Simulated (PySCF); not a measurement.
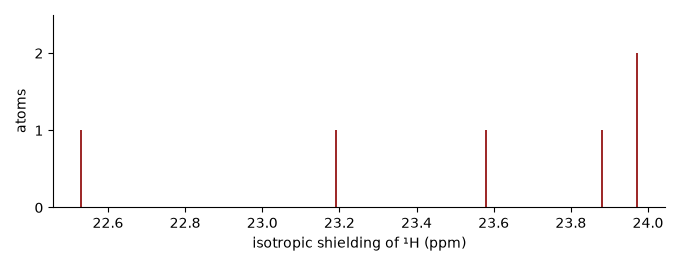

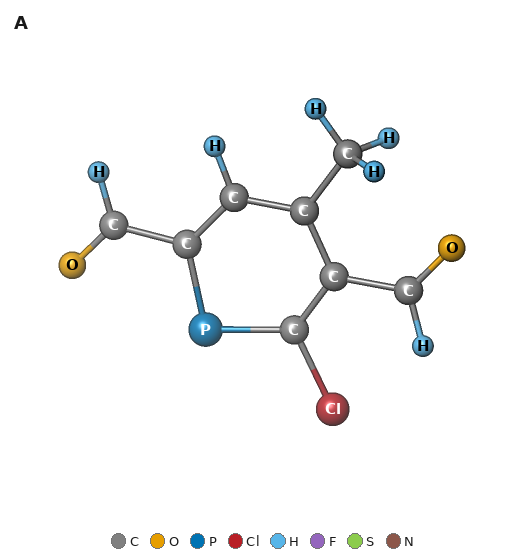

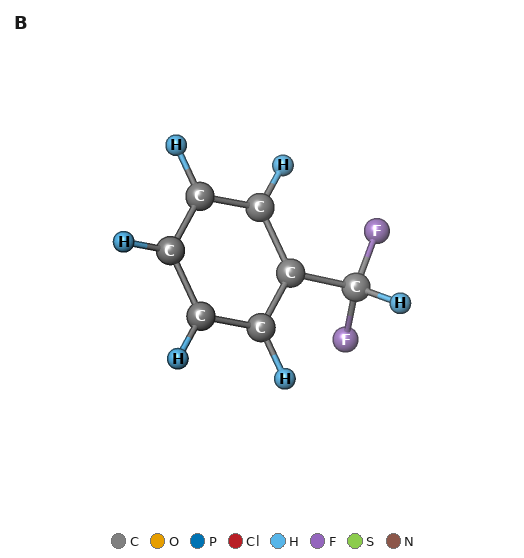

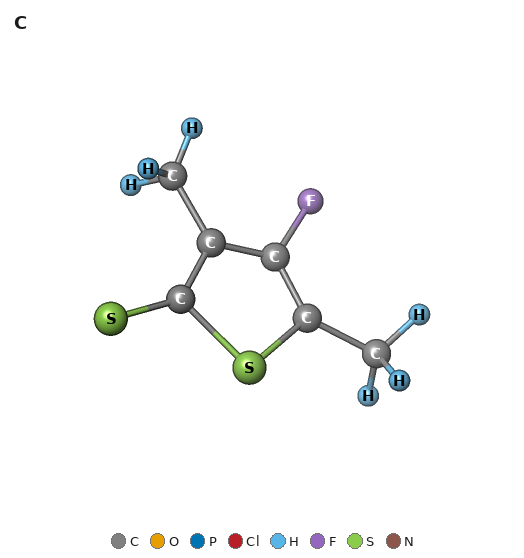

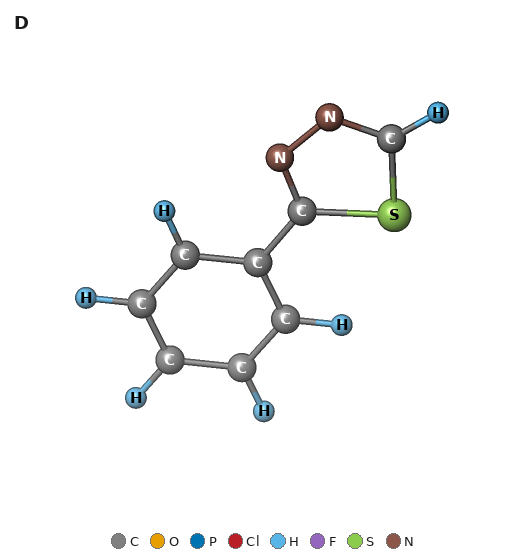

The sticks are computed shieldings of one of the molecules, for one fixed geometry (GFN2-xTB) with near-equal lines merged to their mean. Low shielding means a high chemical shift. Method: GIAO PBE0/pcSseg-1 NMR shielding, non-relativistic, gas phase (PySCF 2.14.0).

> Match the spectrum to a structure.

D, `c1ccc(-c2nncs2)cc1`. Its 6 H atoms give lines at 22.53, 23.19, 23.58, 23.88, 23.97 (2 atoms) ppm.

The geometry is semi-empirical. Around P such bond lengths and angles can be off by a tenth of an ångström or more and by several degrees, and values that hang on the shape move with them.

Timing: 4 timed runs behind this (PBE0/pcSseg-1 NMR shielding; inputs of 15 to 18 atoms) needed 25 to 77 s of wall time each, on one thread of Arm Neoverse V2 or Intel Xeon Platinum 8488C. The hosts were shared with other jobs, which can slow a run.
